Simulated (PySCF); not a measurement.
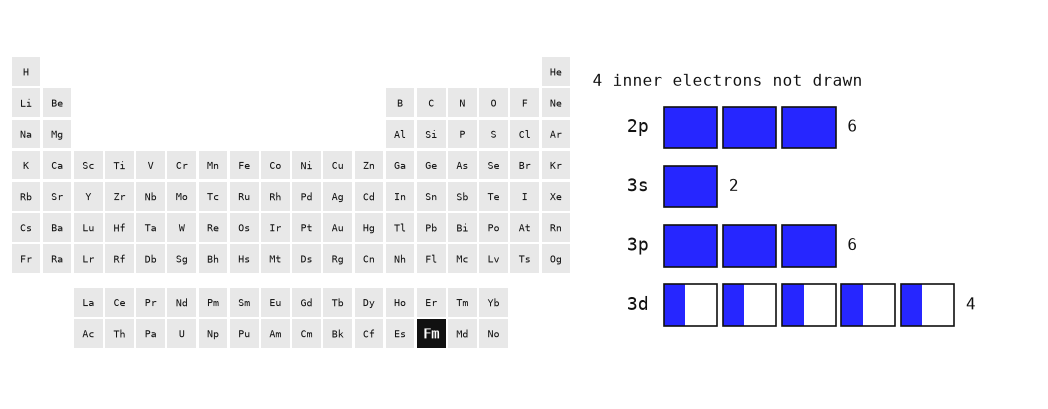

Left, the place of fermium in the periodic table; right, the outer shells of the nominal configuration: a box for each of the 2l + 1 orbitals, shaded by the share of the shell that is filled, with the electron count at the right.

**Fm⁷⁸⁺: atomic calculation**

- system: Fm⁷⁸⁺, configuration 1s2 2s2 2p6 3s2 3p6 3d4, multiplicity 5.
- method: unrestricted r2SCAN, even-tempered 16s13p7d4f3g, spin-free X2C-1e, Gaussian nucleus (PySCF)

The input:
```python
from pyscf import gto, scf, dft, mp, cc
mol = gto.M(atom="Fm 0 0 0", charge=78, spin=4, symmetry="D2h",
            basis=gto.etbs([(0, 16, 28, 2.5), (1, 13, 37, 2.5), (2, 7, 37, 2.5), (3, 4, 130, 2.7), (4, 3, 200, 2.7)]),
            nucmod="G")
mf = dft.UKS(mol, xc="R2SCAN").sfx2c1e()
mf.irrep_nelec = {'Ag': (4, 3), 'B1g': (1, 0), 'B2g': (1, 0), 'B3g': (1, 0), 'B1u': (2, 2), 'B2u': (2, 2), 'B3u': (2, 2)}
mf.kernel()
```

The script is an equivalent of what the driver set up; the driver started from orbitals of its own, so the log can be shorter than this script's would be, and it computed the properties (radii, ⟨L²⟩, response) afterwards. It held the occupations shell by shell, which the script's counts by irreducible representation don't always enforce.

Output (extracts):
```
damping factor = 0
level_shift factor = 0
DIIS = <class 'pyscf.scf.diis.CDIIS'>
diis_start_cycle = 1
diis_space = 10
diis_damp = 0
SCF conv_tol = 1e-09
SCF conv_tol_grad = None
number electrons alpha = 13  beta = 9
XC functionals = R2SCAN
    J. W. Furness, A. D. Kaplan, J. Ning, J. P. Perdew, and J. Sun.,  J. Phys. Chem. Lett. 11, 8208-8215 (2020)
    J. W. Furness, A. D. Kaplan, J. Ning, J. P. Perdew, and J. Sun.,  J. Phys. Chem. Lett. 11, 9248-9248 (2020)
    J. W. Furness, A. D. Kaplan, J. Ning, J. P. Perdew, and J. Sun.,  J. Phys. Chem. Lett. 11, 8208-8215 (2020)
    J. W. Furness, A. D. Kaplan, J. Ning, J. P. Perdew, and J. Sun.,  J. Phys. Chem. Lett. 11, 9248-9248 (2020)
cycle= 1 E= -27572.3625134078  delta_E= -0.0222  |g|= 0.0602  |ddm|= 0.0131
cycle= 2 E= -27572.3625157745  delta_E= -2.37e-06  |g|= 0.0013  |ddm|= 0.000173
cycle= 3 E= -27572.3625157764  delta_E= -1.84e-09  |g|= 5.49e-05  |ddm|= 5.57e-06
cycle= 4 E= -27572.3625157763  delta_E= 2.18e-11  |g|= 1.89e-06  |ddm|= 3.32e-07
converged SCF energy = -27572.3625157763  <S^2> = 6.0000337  2S+1 = 5.0000135
```

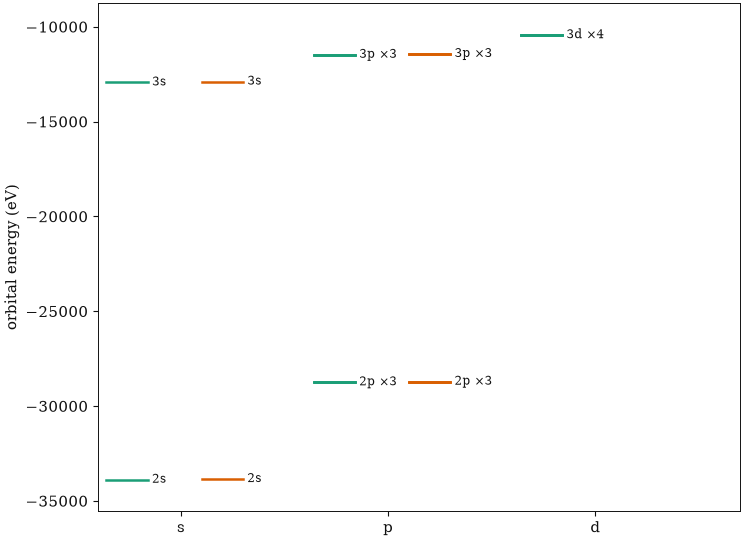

Orbital energies of the mean field, from the top down to −33.88 keV, by angular momentum, α spin at the left of each column and β at the right; ×n counts the orbitals under one label. The highest filled orbital is 3d α at −10.41 keV, the lowest empty one d α at −10.41 keV.

Results in brief:

| quantity | value |
| --- | --- |
| outcome | converged |
| total energy | −27572.3625 hartree |
| ⟨S²⟩ | 6.000 |
| ⟨L²⟩ | 6.00 |
| SCF iterations | 4 |
| hardware | 1 CPU thread, shared host |
| CPU time | 4 s (integrals apart) |
